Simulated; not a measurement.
# Al_C in C: formation energy and charge states

Al on a C site (Al_C) in C (Fd3̄m), in a supercell of 128 atoms, by PBEsol. Formation energies are given with chemical potentials of the pure elements. Each straight piece belongs to one charge state, whose charge is the slope; dots mark the transition levels.

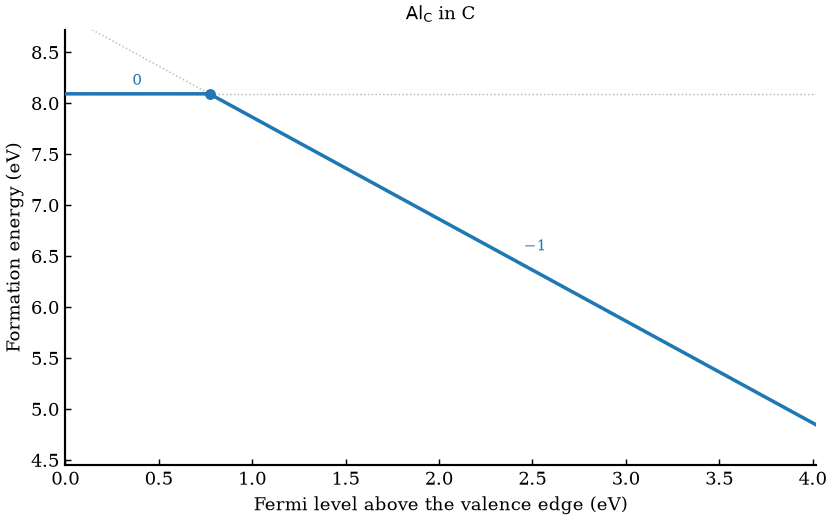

**Which charge state is the lowest with the Fermi level 3.2 eV above the valence edge, and what does the defect cost there?** −1, at 5.66 eV.

**Where is the level ε(0/−1)?** 0.77 eV above the valence edge, which is 3.25 eV below the conduction edge.

**Does it act as a donor or an acceptor when the Fermi level is in the middle of the gap?** As an acceptor: it is negatively charged.

Charge states from +1 to −1 were run. In charge state +1 carriers would sit in a band of the host, so it is left out. The corrections for finite cell size reach 0.29 eV. The gap of 4.02 eV is that of PBEsol, which is as a rule too small; with a hybrid functional levels can move by an eV or more too. Al is taken from the pure element. If one of its compounds is more stable under these conditions, the defect costs more, by the same amount in every charge state.

Values given without a source come from calculations.

Wall times in the study that this comes from, which may hold more runs than are used here, all on 4 threads of Arm Neoverse V1, shared host:

| run | level | formula | atoms | charge | k-mesh | cutoff | runs | wall time |
| --- | --- | --- | --- | --- | --- | --- | --- | --- |
| relaxation of atoms | PBEsol | AlC127 | 128 | -1 | 1×1×1 | 420 eV | 1 | 1.7 min |
| relaxation of atoms | PBEsol, spin-polarised | AlC127 | 128 | 0 | 1×1×1 | 420 eV | 1 | 9.8 min |
| relaxation of atoms | PBEsol | AlC127 | 128 | +1 | 1×1×1 | 420 eV | 1 | 3.5 min |
| relaxation of atoms | PBEsol, spin-polarised | AlC127 | 128 | +1 | 1×1×1 | 420 eV | 1 | 4.4 min |
| relaxation of atoms and bands | PBEsol | C | 2 | 0 | 4×4×4 | 420 eV | 1 | 0.67 s |
| SCF, from a saved state | PBEsol | AlC127 | 128 | -1 | 2×2×2 | 420 eV | 1 | 2.3 min |
| SCF, from a saved state | PBEsol, spin-polarised | AlC127 | 128 | 0 | 2×2×2 | 420 eV | 3 | 4.4 to 5.2 min each |
| SCF and fields at the nuclei, from a saved state | PBEsol, spin-polarised | AlC127 | 128 | 0 | 2×2×2 | 420 eV | 1 | 4.8 min |
| SCF, from a saved state | PBEsol | AlC127 | 128 | +1 | 2×2×2 | 420 eV | 1 | 2.5 min |
| SCF and fields at the nuclei, from a saved state | PBEsol, spin-polarised | AlC127 | 128 | +1 | 2×2×2 | 420 eV | 1 | 5 min |
| SCF and bands | PBEsol | C | 2 | 0 | 8×8×8 | 420 eV | 1 | 0.75 s |
| place-levels (post-processing) | PBEsol | AlC127 | 128 | 0 | – | – | 1 | 0.82 s |

Each time is that of one step. Some steps read the files of earlier runs, which need not all be listed here.
